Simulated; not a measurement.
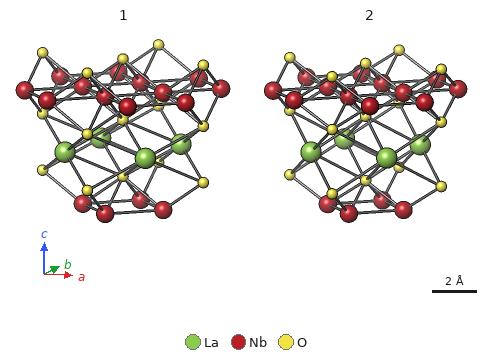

Two geometries of crystalline LaNb2O2 (a generated structure, set up in P4/mmm) (coarse preliminary run), drawn at one scale. One is the start of a relaxation, the other its converged end. Style: ball-and-stick. Shown: the atoms within 5.0 Å of the atom that moves most (axes of the cell of the calculation), slightly off an axis.

All numbers below come from DFT PBE, scalar-relativistic, plane waves, PAW. (plane-wave cutoff 420 eV; k-point mesh 4 × 4 × 4; occupations gaussian; smearing width 0.1 eV; no spin polarisation; cell and atoms relaxed; force threshold 0.04 eV/Å; at most 70 steps)

> Which of the two is the end point?

Structure 2 is the relaxed one. The largest moves relative to the cell, 0.19 Å, are those of O atoms. La and Nb stay in place. Cell: a = b 4.037 → 3.804 Å (−5.8 %), c 5.477 → 5.467 Å (−0.2 %). Volume −11.4 %. Among the contacts that change: Nb–O 2.470 → 2.266 Å, Nb–Nb 2.855 → 2.690 Å, La–Nb 3.402 → 3.330 Å, La–O 3.143 → 3.081 Å. The space group stays P4/mmm (No. 123). The energy falls by 248 meV per atom in 3 accepted moves (4 points after the start). Largest force component: 2.4 eV/Å at the start, 0.038 eV/Å at the end. The pressure goes from −16.73 to 0.06 GPa. The SCF was repeated once at an unchanged geometry on a basis and grid sized afresh for the cell, which shifted the energy by 1.7 meV per atom at most.

Limits of the set-up: the k-point mesh may be coarse for a cell with partly filled bands.

Run time: the PBE cell relaxation behind this (5 atoms in its input) took 37 s (wall time) on one thread of Intel Xeon at 2.5 GHz (Skylake/Cascade Lake), with a peak memory of 0.42 GiB. Launch command: `dft run input.yaml --threads 1 --pin off --max-ram 2560MiB --backend cpu --events-out ev --progress --plain --runs-dir out`. The host was shared, so the time is rough. The program was a development build.
